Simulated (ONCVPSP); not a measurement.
**Arsenic: generating and testing an ONCV potential**

Aim: build the potential from the settings below, then test how well it stands in for the atom: other configurations, scattering, ghost states and the plane-wave cutoff that it needs.

Method: ONCVPSP 4.0.1.1 (patched build), PBE, scalar-relativistic.

### Step 1. Settings

Typed settings, in words:

| Item | Value |
| --- | --- |
| element | arsenic (As, Z = 33) |
| type | optimised norm-conserving Vanderbilt (ONCV) |
| frozen core | [Ar] |
| valence charge | 15 |
| reference configuration | 3d10 4s2 4p2.5 (charge +0.5) |
| partial waves | 4s: rc 1.55 bohr, ncon 3, nbas 7, qcut 3.9 1/bohr, 2 projectors, debl 0.9 Ha; 4p: rc 1.90 bohr, ncon 4, nbas 8, qcut 4.5 1/bohr, 2 projectors, debl 1.1 Ha; 3d: rc 1.25 bohr, ncon 4, nbas 9, qcut 13.1 1/bohr, 2 projectors, debl 3.2 Ha |
| local potential | polynomial inside 0.95 bohr (lpopt 1, dvloc0 0 Ha) |
| core correction | Teter function, fcfact 3.5, rcfact 1.7 |

The nodes and maxima of the atom's own shells, from an earlier all-electron run, set the scale for the radii.

All-electron outer shells of the reference configuration (PBE, scalar-relativistic, ld1.x):

```csv
shell,level (eV),outermost node (bohr),outermost maximum (bohr)
3s,-194.93,0.25,0.52
3p,-138.31,0.22,0.52
3d,-45.27,–,0.47
4s,-18.74,0.73,1.61
4p,-9.09,0.78,1.95
```

### Step 2. Generating the potential

The input, As.dat:

```
# ATOM AND REFERENCE CONFIGURATION
# atsym  z   nc   nv     iexc    psfile
  As 33.00    5    3        4      upf
#
#   n    l    f
    1    0    2.00
    2    0    2.00
    2    1    6.00
    3    0    2.00
    3    1    6.00
    3    2   10.00
    4    0    2.00
    4    1    2.50
#
# PSEUDOPOTENTIAL AND OPTIMIZATION
# lmax
    2
#
#   l,   rc,      ep,       ncon, nbas, qcut
    0    1.55    0.00    3    7    3.90
    1    1.90    0.00    4    8    4.50
    2    1.25    0.00    4    9   13.10
#
# LOCAL POTENTIAL
# lloc, lpopt,  rc(5),   dvloc0
    4    1    0.95    0.00
#
# VANDERBILT-KLEINMAN-BYLANDER PROJECTORs
# l, nproj, debl
    0    2    0.90
    1    2    1.10
    2    2    3.20
#
# MODEL CORE CHARGE
# icmod, fcfact, rcfact
    3    3.50    1.70
#
# LOG DERIVATIVE ANALYSIS
# epsh1, epsh2, depsh
   -3.00    5.00    0.02
#
# OUTPUT GRID
# rlmax, drl
    6.00    0.01
#
# TEST CONFIGURATIONS
# ncnf
    4
# nvcnf
#   n    l    f
    3
    3    2   10.00
    4    0    2.00
    4    1    3.00
#
    3
    3    2   10.00
    4    0    2.00
    4    1    2.00
#
    3
    3    2   10.00
    4    0    2.00
    4    1    1.00
#
    3
    3    2   10.00
    4    0    1.00
    4    1    3.00
#
```

Started as:

```
oncvpsp.x < As.dat > As.out
```

The output, As.out (without the consistency checks and plot data):

```text
ONCVPSP  (Optimized Norm-Conservinng Vanderbilt PSeudopotential)
scalar-relativistic version 4.0.1.1, modified

#   n    l    f        energy (Ha)
    1    0    2.00    -4.3085634E+02
    2    0    2.00    -5.4807944E+01
    2    1    6.00    -4.8079016E+01
    3    0    2.00    -7.1636962E+00
    3    1    6.00    -5.0826464E+00
    3    2   10.00    -1.6635432E+00
    4    0    2.00    -6.8870543E-01
    4    1    2.50    -3.3413895E-01

Reference configufation results
  iterations    24
  all-electron total energy (Ha)   -2.26067586D+03

Begin loop to  construct optimized pseudo wave functions
and semi-local pseudopoentials for all angular momenta

   Wellstate for l =  0  n =  5
     eigenvalue =   0.2113
     asymptotic potential =   0.7113
     half-point radius =  4.5807

Calculating optimized projector #   1

 for l=   0

    Fraction of norm inside rc  0.332263
    Optimizing pswf for qcut=   3.90 a_B^-1,  ecut=   7.62 Ha
    Residual kinetic energy error=  3.54D-03 Ha

    Energy error per electron        Cutoff
         Ha          eV             Ha
         0.01000     0.27211        6.26
         0.00100     0.02721       16.40
         0.00010     0.00272       54.77
         0.00001     0.00027      102.87

Calculating optimized projector #   2

 for l=   0

    Fraction of norm inside rc  0.105505
    Optimizing pswf for qcut=   3.90 a_B^-1,  ecut=   7.62 Ha
    Residual kinetic energy error=  2.49D-03 Ha

    Energy error per electron        Cutoff
         Ha          eV             Ha
         0.01000     0.27211        5.76
         0.00100     0.02721        9.69
         0.00010     0.00272       54.48
         0.00001     0.00027      107.20

   Wellstate for l =  1  n =  5
     eigenvalue =   0.7659
     asymptotic potential =   1.2659
     half-point radius =  3.6281

Calculating optimized projector #   1

 for l=   1

    Fraction of norm inside rc  0.331138
    Optimizing pswf for qcut=   4.50 a_B^-1,  ecut=  10.14 Ha
    Residual kinetic energy error=  2.23D-04 Ha

    Energy error per electron        Cutoff
         Ha          eV             Ha
         0.01000     0.27211        2.52
         0.00100     0.02721        7.74
         0.00010     0.00272       16.11
         0.00001     0.00027       51.09

Calculating optimized projector #   2

 for l=   1

    Fraction of norm inside rc  0.209990
    Optimizing pswf for qcut=   4.50 a_B^-1,  ecut=  10.14 Ha
    Residual kinetic energy error=  4.97D-04 Ha

    Energy error per electron        Cutoff
         Ha          eV             Ha
         0.01000     0.27211        4.03
         0.00100     0.02721        9.01
         0.00010     0.00272       18.97
         0.00001     0.00027       66.08

   Wellstate for l =  2  n =  5
     eigenvalue =   1.5365
     asymptotic potential =   2.0365
     half-point radius =  3.4736

Calculating optimized projector #   1

 for l=   2

    Fraction of norm inside rc  0.932249
    Optimizing pswf for qcut=  13.09 a_B^-1,  ecut=  85.67 Ha
    Residual kinetic energy error=  3.63D-06 Ha

    Energy error per electron        Cutoff
         Ha          eV             Ha
         0.01000     0.27211       60.34
         0.00100     0.02721       69.44
         0.00010     0.00272       76.59
         0.00001     0.00027       82.58

Calculating optimized projector #   2

 for l=   2

    Fraction of norm inside rc  0.059637
    Optimizing pswf for qcut=  13.09 a_B^-1,  ecut=  85.67 Ha
    Residual kinetic energy error=  6.71D-06 Ha

    Energy error per electron        Cutoff
         Ha          eV             Ha
         0.01000     0.27211       55.12
         0.00100     0.02721       67.32
         0.00010     0.00272       76.46
         0.00001     0.00027       84.07

Construct Vanderbilt / Kleinmman-Bylander projectors

B matrix Hermiticity error, ll=   0
   1   2    5.0447E-05

  Orthonormal projector coefficients  9.7997E+00  1.6678E+00

B matrix Hermiticity error, ll=   1
   1   2    6.3178E-05

  Orthonormal projector coefficients  5.7225E+00  5.4464E-01

B matrix Hermiticity error, ll=   2
   1   2   -3.8461E-04

  Orthonormal projector coefficients -1.5206E+01 -4.6880E+00

Model core correction analysis
  based on d2Exc/dn_idn_j

d2excae - all-electron derivatives

   -3.595813D-02   -5.993146D-03   -3.133591D-03
   -5.992765D-03   -3.293773D-02   -2.709475D-02
   -3.133437D-03   -2.709383D-02   -2.804009D-02

d2excps - pseudofunction derivatives with no core correction

   -5.389798D-02   -6.737940D-03   -3.211449D-03
   -6.737465D-03   -3.373109D-02   -2.751360D-02
   -3.211321D-03   -2.751309D-02   -2.820949D-02

rms 2nd derivative error    5.999712E-03

rmatch, rhocmatch    0.5114   61.0496

Teter function model core charge with specified parameters

d2excps - pseudofunction derivatives with core correction

   -3.591473D-02   -6.037800D-03   -2.939786D-03
   -6.037413D-03   -3.311171D-02   -2.720731D-02
   -2.939652D-03   -2.720671D-02   -2.805766D-02

rms 2nd derivative error    1.233666E-04

Pseudoatom total energy -106.347275

Diagnostic tests using Vanderbilt-Kleinman-Bylander pseudopotentials
  1 or more projectors used as specified by nproj input data

   l    rcore       rmatch      e in        delta e   norm test  slope test

   0   1.5558255   1.6030637  -0.6887054   0.0000604   1.0000517   0.9811072
   0   1.5558255   1.6030637   0.2112946   0.0002732   1.0001432   1.0001432

   1   1.9067433   1.9646361  -0.3341389  -0.0000003   1.0000277   1.0001563
   1   1.9067433   1.9646361   0.7658611   0.0000020   1.0001492   1.0001492

   2   1.2543928   1.2924789  -1.6635432  -0.0000069   1.0002233   1.0002440
   2   1.2543928   1.2924789   1.5364568   0.0000729   1.0002358   1.0002358

 Testing for bound ghosts
   n   l    E NL Schr. Eq   E Basis Diag.   E Cutoff

   1   0       -0.688645       -0.682401     77.02

   2   1       -0.334139       -0.327050     82.77

   3   2       -1.663550       -1.663465    282.46

 Testing for highly-localized positive-energy ghosts
       l    <radius>/rc     E Basis Diag.   E Cutoff

       0        0.245002        1.079799     77.02  WARNING - GHOST(+)

       1        0.956751        5.130573     82.77  WARNING - GHOST(+)

Test configuration 0

   n   l     f        eae           eps        diff
   1   0  2.0000 -430.85633813
   2   0  2.0000  -54.80794436
   2   1  6.0000  -48.07901569
   3   0  2.0000   -7.16369622
   3   1  6.0000   -5.08264641
   3   2 10.0000   -1.66354322   -1.66355015   -6.93D-06
   4   0  2.0000   -0.68870543   -0.68864500    6.04D-05
   4   1  2.5000   -0.33413895   -0.33413924   -2.90D-07

    Total energies and differences
      AE_ref= -2.26067586D+03  AE_tst= -2.26067586D+03  dif=  0.00D+00
      PS_ref= -1.06347275D+02  PS_tst= -1.06347275D+02  dif=  1.30D-10
      PSP excitation error= -1.30D-10

Test configuration 1

   n   l     f        eae           eps        diff
   1   0  2.0000 -430.68474654
   2   0  2.0000  -54.63741766
   2   1  6.0000  -47.90834793
   3   0  2.0000   -6.99360286
   3   1  6.0000   -4.91255763
   3   2 10.0000   -1.49369658   -1.49441942   -7.23D-04
   4   0  2.0000   -0.53265325   -0.53259761    5.56D-05
   4   1  3.0000   -0.19091332   -0.19090360    9.72D-06

    Total energies and differences
      AE_ref= -2.26067586D+03  AE_tst= -2.26080651D+03  dif= -1.31D-01
      PS_ref= -1.06347275D+02  PS_tst= -1.06477942D+02  dif= -1.31D-01
      PSP excitation error=  1.61D-05

Test configuration 2

   n   l     f        eae           eps        diff
   1   0  2.0000 -431.04793338
   2   0  2.0000  -54.99773572
   2   1  6.0000  -48.26903610
   3   0  2.0000   -7.35274464
   3   1  6.0000   -5.27167127
   3   2 10.0000   -1.85213267   -1.85110931    1.02D-03
   4   0  2.0000   -0.85830378   -0.85824415    5.96D-05
   4   1  2.0000   -0.49022998   -0.49024822   -1.82D-05

    Total energies and differences
      AE_ref= -2.26067586D+03  AE_tst= -2.26047028D+03  dif=  2.06D-01
      PS_ref= -1.06347275D+02  PS_tst= -1.06141664D+02  dif=  2.06D-01
      PSP excitation error= -3.40D-05

Test configuration 3

   n   l     f        eae           eps        diff
   1   0  2.0000 -431.48242963
   2   0  2.0000  -55.42607330
   2   1  6.0000  -48.69813149
   3   0  2.0000   -7.77848885
   3   1  6.0000   -5.69728781
   3   2 10.0000   -2.27619489   -2.27214029    4.05D-03
   4   0  2.0000   -1.22918273   -1.22908618    9.66D-05
   4   1  1.0000   -0.83306953   -0.83308847   -1.89D-05

    Total energies and differences
      AE_ref= -2.26067586D+03  AE_tst= -2.25981179D+03  dif=  8.64D-01
      PS_ref= -1.06347275D+02  PS_tst= -1.05483051D+02  dif=  8.64D-01
      PSP excitation error= -1.59D-04

Test configuration 4

   n   l     f        eae           eps        diff
   1   0  2.0000 -431.11162291
   2   0  2.0000  -55.05927492
   2   1  6.0000  -48.33045542
   3   0  2.0000   -7.41571731
   3   1  6.0000   -5.33436056
   3   2 10.0000   -1.91318813   -1.91374080   -5.53D-04
   4   0  1.0000   -0.89156643   -0.89152881    3.76D-05
   4   1  3.0000   -0.51681430   -0.51679387    2.04D-05

    Total energies and differences
      AE_ref= -2.26067586D+03  AE_tst= -2.26009884D+03  dif=  5.77D-01
      PS_ref= -1.06347275D+02  PS_tst= -1.05770252D+02  dif=  5.77D-01
      PSP excitation error= -1.18D-05
```

Wall time 5.2 s (1 thread of Neoverse-N1, shared host).

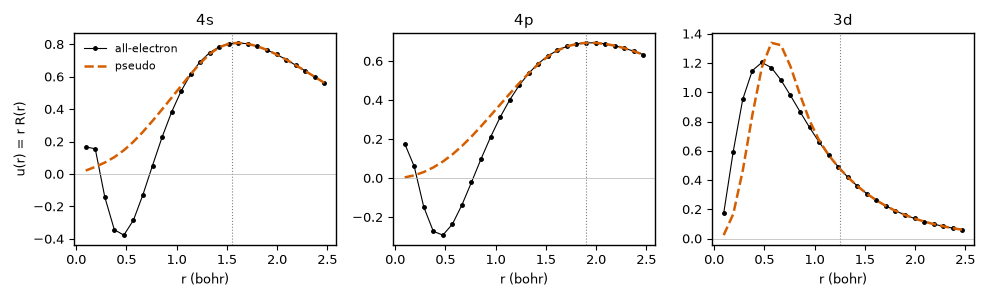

All-electron and pseudo partial waves (4s, 4p, 3d), with the matching radii dotted. The curves join 26 sampled radii, too few to resolve the innermost nodes.

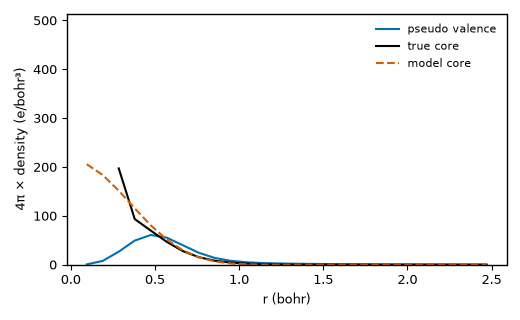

Valence density, true core and model core. The true core is left out near the nucleus, where the program caps it.

### Step 3. The configuration tests of the same run

Excitation and ionisation energies from 3d10 4s2 4p2.5, with the error of the potential.

| valence configuration | charge | ΔE all-electron (eV) | error AE − PS (meV) |
| --- | --- | --- | --- |
| 3d10 4s2 4p3 | 0 | -3.555 | +0.4 |
| 3d10 4s2 4p2 | +1 | 5.594 | -0.9 |
| 3d10 4s2 4p1 | +2 | 23.512 | -4.3 |
| 3d10 4s1 4p3 | +1 | 15.701 | -0.3 |

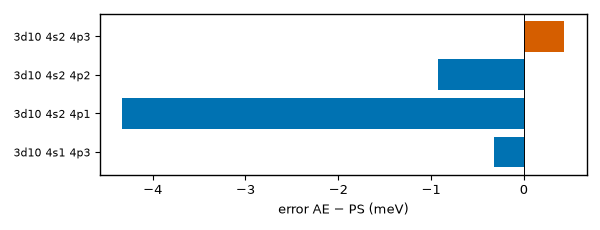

Error of the potential in each test configuration.

### Step 4. Logarithmic derivatives

Taken from the files of the generation run. The phase is arctan(r·R′/R) of the radial function R, unwrapped, with energies in Ha. A pole is an energy at which the radial function vanishes at the test radius. The pseudo phase is shifted by a multiple of π to meet the all-electron one at the reference energy. Levels narrower than the energy grid can be missing from the poles. The last column is the largest difference on the grid between −0.5 and +0.5 Ha.

| channel | radius (bohr) | reference (Ha) | poles AE | poles PS | window around the reference with phases within 0.05 rad (Ha) | largest difference near zero (rad) |
| --- | --- | --- | --- | --- | --- | --- |
| s | 1.57 | -0.69 | 2.67 | 1.06, 2.70 | below 1.1 | 0.000 |
| p | 1.93 | -0.33 | 1.56 | 1.56 | below 3.2 | 0.000 |
| d | 1.27 | -1.66 | -1.20 | -1.20 | the whole range | 0.000 |

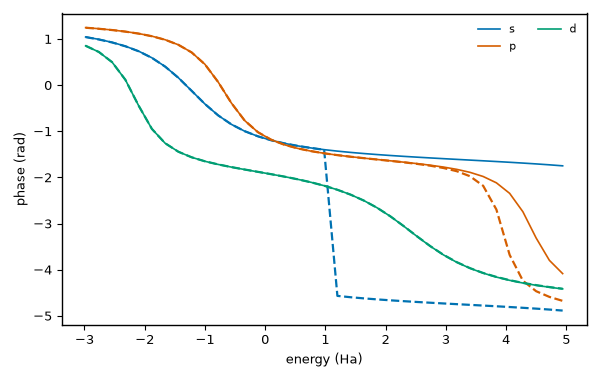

All-electron (solid) and pseudo (dashed) phases against energy.

### Step 5. Convergence and ghost test

Read off the output, the cutoffs (Ha) at which the residual kinetic energy of the hardest occupied pseudo-wave falls to 1 and 0.1 mHa per electron: 69 Ha and 77 Ha.

The program's own ghost test: no bound ghost flagged; GHOST(+) flagged for s at 29.4 eV, p at 139.6 eV.

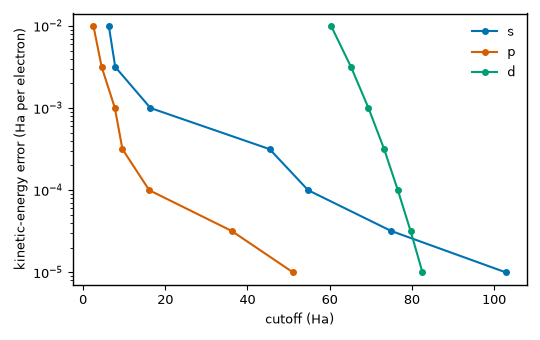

Convergence profile of the first projector's wave in each channel.

### Step 6. Summary of results

```
                                                quantity                       value
  cutoffs for 1 and 0.1 mHa per electron, occupied waves             69 Ha and 77 Ha
                                            bound ghosts                  none found
                                          GHOST(+) flags     s at 29 eV, p at 140 eV
                            largest test error (AE − PS)  -4.3 meV, for 3d10 4s2 4p1
largest phase difference near zero energy, channels read                   0.000 rad
 rms error of d²Exc/dn², without and with the model core           6.00 and 0.12 mHa
```

The worst unpolarised test, 3d10 4s2 4p1, is off by 4.3 meV on 23.5 eV; by total energies transferability rates as very good. The potential is very hard: the looser tolerance needs 69 Ha. At the looser tolerance the 3d wave is the slowest; 4s needs 16 Ha. The program's ghost test flags no bound state. Near zero energy the phases of the channels with partial waves agree within 0.001 rad. The pseudo curves have a pole with no partner nearby in the atom's: s at 1.06 Ha. At positive energy that is a spurious or a displaced resonance. The program also flags highly localised states, GHOST(+) (s, p).
